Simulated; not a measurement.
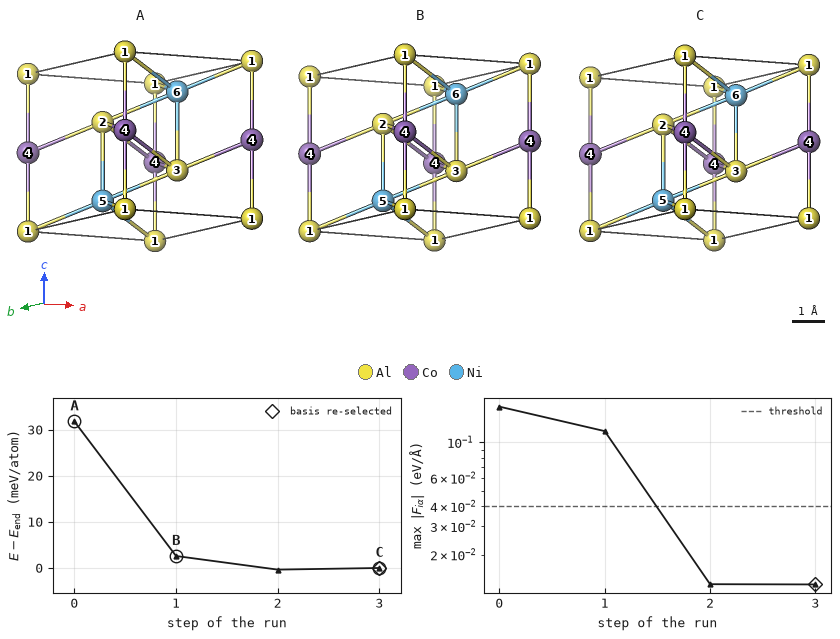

Frames of a relaxation of solid Al3CoNi2 (a generated structure, set up in P-3m1) (coarse preliminary run), marked on the history of the run. A ball-and-stick model of the cell of the calculation, seen from a free direction.

The calculation used an electronic-structure code, DFT PBE, scalar-relativistic, plane waves, PAW.

Input
```yaml
crystal:
  lattice:
    - [4.17918466, 0.0, 0.0]
    - [-2.08959233, 3.61928008, 0.0]
    - [0.0, 0.0, 5.11843498]
  atoms:
    - { symbol: Al, position: [0.0, 0.0, 0.0] }
    - { symbol: Al, position: [0.33333333, 0.66666667, 0.66666667] }
    - { symbol: Al, position: [0.66666667, 0.33333333, 0.33333333] }
    - { symbol: Co, position: [0.0, 0.0, 0.5], spin: 3.0 }
    - { symbol: Ni, position: [0.33333333, 0.66666667, 0.16666667], spin: 2.0 }
    - { symbol: Ni, position: [0.66666667, 0.33333333, 0.83333333], spin: 2.0 }
basis:
  ecutwfc: 420
kpoints:
  mp_grid: { grid: [6, 6, 4] }
hamiltonian:
  xc: pbe
scf:
  occupations: { method: gaussian, width: 0.1 }
  lower_state_search: "off"
output:
  forces: true
  stress: true
  eigenvalues: true
  populations: true
magnetization:
  spin_polarized: true
relax:
  adjacent_minimum: "off"
  f_tol: 0.04
  max_steps: 70
  cell: { stress_tol: 0.4 }
```

Launched with:
```bash
dft run input.yaml --threads 1 --pin off --max-ram 2560MiB --backend cpu --events-out ev --progress --plain --runs-dir out
```

Question: Describe the path.

Answer: The largest moves relative to the cell, 0.023 Å, are those of Ni5 and Ni6. Ni5 goes along +c. Largest moves by element: Ni 0.023 Å, Al 0.007 Å. Co stays in place. Cell: a = b 4.179 → 4.081 Å (−2.4 %), c 5.118 → 4.985 Å (−2.6 %). Volume −7.1 %. Among the contacts that change: Al2–Ni5 2.559 → 2.462 Å, Al1–Co4 2.559 → 2.492 Å, Al2–Ni6 2.559 → 2.493 Å, Al2–Co4 2.559 → 2.496 Å. The space group stays P-3m1 (No. 164). After 2 accepted moves (3 points after the start) the energy has fallen by 31.8 meV per atom. Largest force component: 0.17 eV/Å at the start, 0.013 eV/Å at the end. Pressure: −10.11 GPa at the start and 0.08 GPa at the end. At 1 point the geometry stayed and the basis and grid were re-selected for the new cell (energy shift of 0.4 meV per atom at most each time). The program noted that the starting moments weren't kept. Energy changes below include the shifts from bases selected anew. From step 0 to 1: volume −5.2 %, energy −29.2 meV per atom. From step 1 to 3: volume −2.1 %, energy −2.6 meV per atom.

Cost: a run of the PBE cell relaxation behind this (6 atoms in its input) took 40 s of wall time on one thread of Intel Xeon 6975P-C (Granite Rapids), with a peak memory of 0.52 GiB. The host was shared with other jobs. The program was a development build.
